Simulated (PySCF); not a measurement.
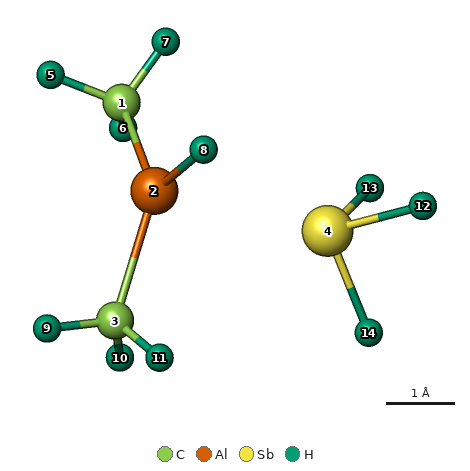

The structure as given in the input (ball-and-stick view, seen at a tilt; atoms are numbered from 1 in the order of the input). Sticks mark near contacts.

# C2H10AlSb: geometry relaxation

- system: C2H10AlSb
- method: PBE0-D3(BJ)/def2-SVP geometry optimisation, gas phase (PySCF 2.14.0)

### The input
```
{"job": {"xc": "PBE0", "basis": "def2-SVP", "d3": "d3bj", "grid": 1, "maxiter": 30, "shake": 0.01, "kind": "geom"}, "charge": 0, "multiplicity": 1}
C     -0.837550     1.894300    -0.474110
Al    -0.848880     0.128480     0.407260
C     -1.381470    -1.623750    -0.396570
Sb     1.966760    -0.267240     0.045310
H     -1.862540     2.349760    -0.585410
H     -0.437900     1.926160    -1.495640
H     -0.262090     2.649600     0.097700
H     -0.637820     0.152360     1.963460
H     -2.446920    -1.761630    -0.454440
H     -0.961400    -1.791440    -1.387690
H     -1.008400    -2.462460     0.234970
H      2.969580    -0.384550     1.377070
H      3.028380     0.757970    -0.705300
H      2.713100    -1.582650    -0.639330
```

The first line tells a small driver script what to run in PySCF; the rest is the geometry in Å.

Run as:
```bash
OMP_NUM_THREADS=1 python <driver script> task.json out
```

### Output
```
step   0  E = -564.53120167  max force = 0.019162
step   1  E = -564.53690082  max force = 0.010719
step   2  E = -564.53757541  max force = 0.001979
step   3  E = -564.53782238  max force = 0.001314
step   4  E = -564.53788515  max force = 0.001245
step   5  E = -564.53793595  max force = 0.000612
step   6  E = -564.53795499  max force = 0.000415
step   7  E = -564.53796787  max force = 0.000379
optimisation converged
```

### Trajectory as extended XYZ (Å, eV, eV/Å), 7 of the 8 frames kept, from step=0 to step=7
```
14
Properties=species:S:1:pos:R:3:forces:R:3 step=0 energy=-15361.67645
C    -0.8376    1.8943   -0.4741   -0.8028   0.7101  -0.1423
Al   -0.8489    0.1285    0.4073    0.0536  -0.2553  -0.4428
C    -1.3815   -1.6238   -0.3966    0.9670   0.0891   0.7404
Sb    1.9668   -0.2672    0.0453   -0.3744  -0.0440   0.2824
H    -1.8625    2.3498   -0.5854    0.4990  -0.3814   0.2006
H    -0.4379    1.9262   -1.4956    0.1475  -0.1894  -0.2074
H    -0.2621    2.6496    0.0977   -0.0375  -0.2115   0.0509
H    -0.6378    0.1524    1.9635   -0.0716   0.0061   0.5001
H    -2.4469   -1.7616   -0.4544   -0.9854  -0.0429  -0.1388
H    -0.9614   -1.7914   -1.3877    0.0545   0.0175  -0.4906
H    -1.0084   -2.4625    0.2350   -0.0714   0.3173  -0.0844
H     2.9696   -0.3846    1.3771    0.1579   0.0160   0.5636
H     3.0284    0.7580   -0.7053    0.3463   0.6593  -0.4340
H     2.7131   -1.5826   -0.6393    0.1173  -0.6909  -0.3979
14
Properties=species:S:1:pos:R:3:forces:R:3 step=1 energy=-15361.83153
C    -0.8945    1.8637   -0.4931   -0.1224   0.1532  -0.0372
Al   -0.8069    0.1307    0.4488    0.1246  -0.0305  -0.1319
C    -1.3699   -1.5622   -0.4087   -0.0574  -0.0452   0.0980
Sb    2.0401   -0.2838    0.0822    0.5512  -0.0979  -0.0333
H    -1.9403    2.2165   -0.5577   -0.0130  -0.0219   0.0380
H    -0.5268    1.8440   -1.5323    0.0198  -0.1061  -0.0135
H    -0.3388    2.6609    0.0293    0.0066  -0.0388   0.0421
H    -0.5799    0.1503    2.0373   -0.1120   0.0004   0.0308
H    -2.4700   -1.6664   -0.4622    0.0723   0.0699  -0.0356
H    -0.9783   -1.6865   -1.4316   -0.0659   0.0758  -0.0524
H    -1.0136   -2.4287    0.1718    0.0118  -0.0373   0.0548
H     3.0351   -0.3948    1.4700   -0.1113   0.0299  -0.0670
H     3.0922    0.8125   -0.7190   -0.1636  -0.0922   0.0659
H     2.7448   -1.6704   -0.6472   -0.1407   0.1408   0.0414
14
Properties=species:S:1:pos:R:3:forces:R:3 step=2 energy=-15361.84989
C    -0.9089    1.8516   -0.4976   -0.0618   0.1018  -0.0070
Al   -0.7919    0.1272    0.4542    0.0962  -0.0016  -0.0872
C    -1.3778   -1.5488   -0.4098    0.0382  -0.0948   0.0844
Sb    2.0859   -0.2886    0.0910    0.0651  -0.0150   0.0439
H    -1.9603    2.1890   -0.5546    0.0067  -0.0239   0.0226
H    -0.5457    1.8127   -1.5386    0.0031  -0.0483   0.0124
H    -0.3560    2.6549    0.0180    0.0050  -0.0124  -0.0027
H    -0.5882    0.1476    2.0470   -0.0760   0.0009   0.0109
H    -2.4781   -1.6243   -0.4609   -0.0040   0.0455  -0.0012
H    -1.0024   -1.6569   -1.4411   -0.0297   0.0330  -0.0157
H    -1.0334   -2.4296    0.1600   -0.0194   0.0042  -0.0274
H     3.0683   -0.3926    1.4746   -0.0004   0.0062   0.0416
H     3.1126    0.8053   -0.7103   -0.0029   0.0514  -0.0358
H     2.7691   -1.6618   -0.6442   -0.0203  -0.0469  -0.0388
14
Properties=species:S:1:pos:R:3:forces:R:3 step=4 energy=-15361.85832
C    -0.9212    1.8411   -0.5013    0.0251  -0.0196   0.0151
Al   -0.7657    0.1212    0.4546    0.0287  -0.0021  -0.0063
C    -1.3822   -1.5431   -0.4088    0.0403  -0.0001  -0.0086
Sb    2.1341   -0.2890    0.1071   -0.0640   0.0158   0.0190
H    -1.9809    2.1503   -0.5434   -0.0050  -0.0019   0.0042
H    -0.5698    1.7820   -1.5450   -0.0110   0.0137  -0.0059
H    -0.3734    2.6574   -0.0025    0.0019   0.0070  -0.0161
H    -0.6089    0.1439    2.0531   -0.0184   0.0029   0.0017
H    -2.4857   -1.5664   -0.4444   -0.0139   0.0077   0.0202
H    -1.0362   -1.6335   -1.4523   -0.0059  -0.0087   0.0001
H    -1.0629   -2.4475    0.1349   -0.0070  -0.0076  -0.0158
H     3.1154   -0.3882    1.4927    0.0187  -0.0053  -0.0042
H     3.1349    0.8212   -0.7086    0.0049   0.0031  -0.0026
H     2.7957   -1.6639   -0.6485    0.0058  -0.0050  -0.0010
14
Properties=species:S:1:pos:R:3:forces:R:3 step=5 energy=-15361.85970
C    -0.9195    1.8348   -0.5027    0.0285  -0.0315   0.0007
Al   -0.7520    0.1176    0.4567    0.0089  -0.0109   0.0063
C    -1.3773   -1.5426   -0.4096    0.0064   0.0282  -0.0263
Sb    2.1370   -0.2848    0.1166   -0.0313   0.0089   0.0130
H    -1.9826    2.1333   -0.5347   -0.0050   0.0085   0.0046
H    -0.5799    1.7730   -1.5501   -0.0111   0.0099  -0.0075
H    -0.3728    2.6591   -0.0164   -0.0002   0.0075  -0.0024
H    -0.6143    0.1417    2.0570   -0.0084   0.0043  -0.0008
H    -2.4823   -1.5457   -0.4303    0.0048  -0.0100   0.0103
H    -1.0472   -1.6281   -1.4587   -0.0072  -0.0033   0.0004
H    -1.0674   -2.4581    0.1194    0.0038  -0.0091   0.0082
H     3.1307   -0.3865    1.4940    0.0087  -0.0023  -0.0126
H     3.1279    0.8301   -0.7057    0.0002  -0.0062   0.0031
H     2.7928   -1.6582   -0.6478    0.0019   0.0061   0.0028
14
Properties=species:S:1:pos:R:3:forces:R:3 step=6 energy=-15361.86022
C    -0.9163    1.8316   -0.5032    0.0162  -0.0176  -0.0086
Al   -0.7465    0.1155    0.4576    0.0003  -0.0098   0.0070
C    -1.3727   -1.5434   -0.4103   -0.0083   0.0213  -0.0197
Sb    2.1328   -0.2814    0.1218   -0.0023   0.0029   0.0041
H    -1.9803    2.1284   -0.5285   -0.0019   0.0090   0.0055
H    -0.5848    1.7704   -1.5533   -0.0081   0.0026  -0.0040
H    -0.3687    2.6589   -0.0230    0.0009   0.0015   0.0031
H    -0.6188    0.1412    2.0586   -0.0071   0.0039   0.0002
H    -2.4781   -1.5427   -0.4219    0.0072  -0.0134   0.0031
H    -1.0513   -1.6273   -1.4621   -0.0059   0.0013  -0.0004
H    -1.0635   -2.4624    0.1132    0.0088  -0.0018   0.0110
H     3.1365   -0.3853    1.4914    0.0058  -0.0004  -0.0044
H     3.1187    0.8350   -0.7045   -0.0033  -0.0049   0.0024
H     2.7862   -1.6529   -0.6481   -0.0021   0.0054   0.0007
14
Properties=species:S:1:pos:R:3:forces:R:3 step=7 energy=-15361.86057
C    -0.9133    1.8298   -0.5035    0.0011   0.0004  -0.0122
Al   -0.7451    0.1141    0.4581   -0.0061  -0.0036   0.0045
C    -1.3686   -1.5451   -0.4109   -0.0139   0.0057  -0.0068
Sb    2.1279   -0.2782    0.1255    0.0195  -0.0030   0.0051
H    -1.9769    2.1293   -0.5224    0.0017   0.0052   0.0057
H    -0.5891    1.7695   -1.5560   -0.0042  -0.0032   0.0002
H    -0.3626    2.6571   -0.0267    0.0037  -0.0038   0.0037
H    -0.6256    0.1417    2.0595   -0.0071   0.0023   0.0007
H    -2.4741   -1.5485   -0.4153    0.0045  -0.0100  -0.0004
H    -1.0535   -1.6279   -1.4646   -0.0026   0.0037  -0.0009
H    -1.0547   -2.4638    0.1108    0.0110   0.0037   0.0055
H     3.1415   -0.3839    1.4878   -0.0002   0.0010  -0.0022
H     3.1089    0.8390   -0.7047   -0.0036   0.0007  -0.0008
H     2.7786   -1.6476   -0.6499   -0.0038   0.0011  -0.0019
```

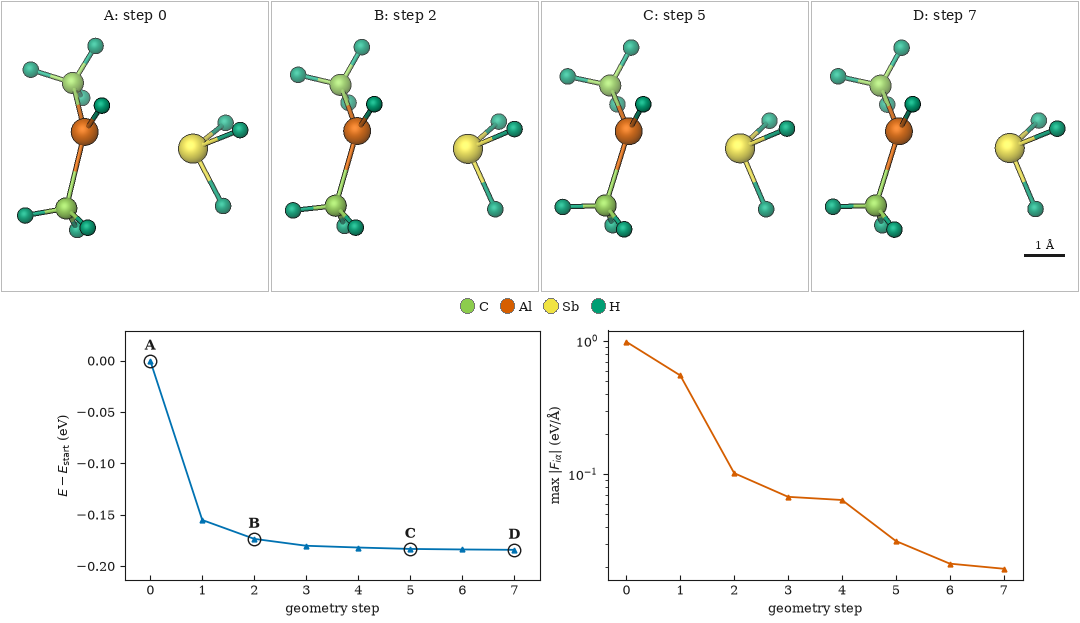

Frames of the relaxation (ball-and-stick view, seen at a tilt) above the curves, on which the letters mark them (steps are counted from 0).

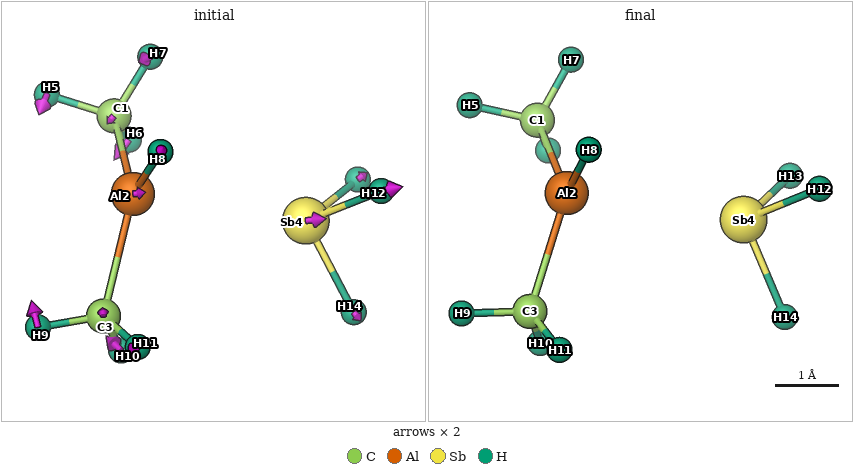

Before (left) and after (right) the relaxation, at one scale (ball-and-stick view, seen at a tilt). The pink arrows give the displacements, magnified 2 times. The largest moves after the best rigid fit, 0.24 Å, are those of H5 and H9. Largest moves by element: H 0.24 Å, Sb 0.18 Å, Al 0.11 Å, C 0.09 Å. Distances before and after: Sb4–H13 1.656 → 1.703 Å, Al2–H8 1.571 → 1.606 Å, Sb4–H12 1.671 → 1.701 Å, C3–H9 1.076 → 1.105 Å. Among the angles that change: C1–Al2–C3 127.3° → 119.3°, H12–Sb4–H14 90.2° → 95.0°, Al2–C3–H9 113.4° → 108.7°. Over 7 geometry steps the energy falls by 0.184 eV. Largest force component: 0.99 eV/Å at the start, 0.019 eV/Å at the end. (Atoms are counted from 1 in the order of the input.)

### Summary

- outcome: converged
- total energy: −564.537968 hartree
- dipole moment: 2.71 D
- point group: Cs
- hardware: 1 CPU thread, shared host
- wall time: 47 s
- peak memory: 0.52 GiB

Hardware used: one thread of Arm Neoverse V2. The machine was shared with other jobs.
